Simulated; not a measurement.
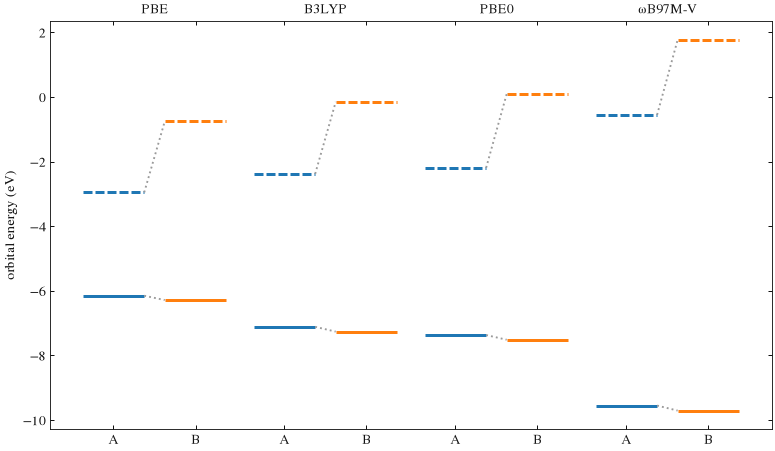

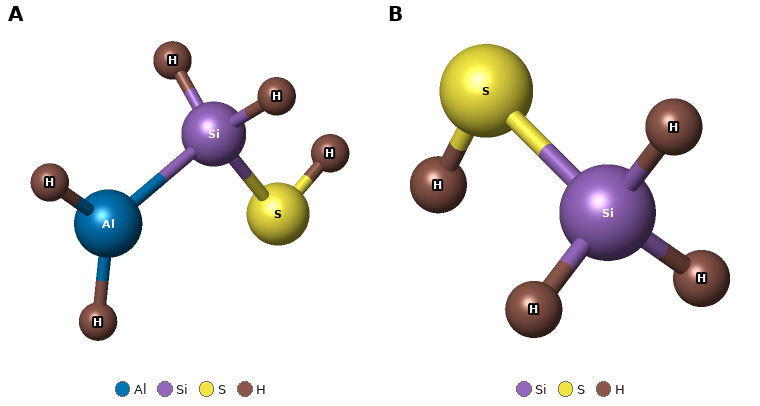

One change: A, AlSiH₅S (SMILES [AlH2][SiH2]S), becomes B, SiH₄S (SMILES [SiH3]S). AlH₂ on Si is replaced by H. HOMO (solid) and LUMO (dashed) computed in def2-TZVPP at PBE0-D4/def2-TZVP geometries, both minima by their frequencies, gas phase. Empty levels above zero depend strongly on the basis.

**What does the change do to HOMO and LUMO?**

PBE: the HOMO falls by 0.13 eV, the LUMO rises by 2.20 eV, and the separation goes from 3.20 to 5.53 eV. B3LYP: the HOMO falls by 0.15 eV, the LUMO rises by 2.23 eV, and the separation goes from 4.74 to 7.11 eV. PBE0: the HOMO falls by 0.15 eV, the LUMO rises by 2.28 eV, and the separation goes from 5.18 to 7.60 eV. ωB97M-V: the HOMO falls by 0.16 eV, the LUMO rises by 2.32 eV, and the separation goes from 9.00 to 11.47 eV.

**Do the functionals agree on the effect?**

They agree on the direction for both levels; the HOMO shift lies between −0.16 and −0.13 eV and the LUMO shift between 2.20 and 2.32 eV, while the separations themselves differ by up to 5.9 eV between functionals.
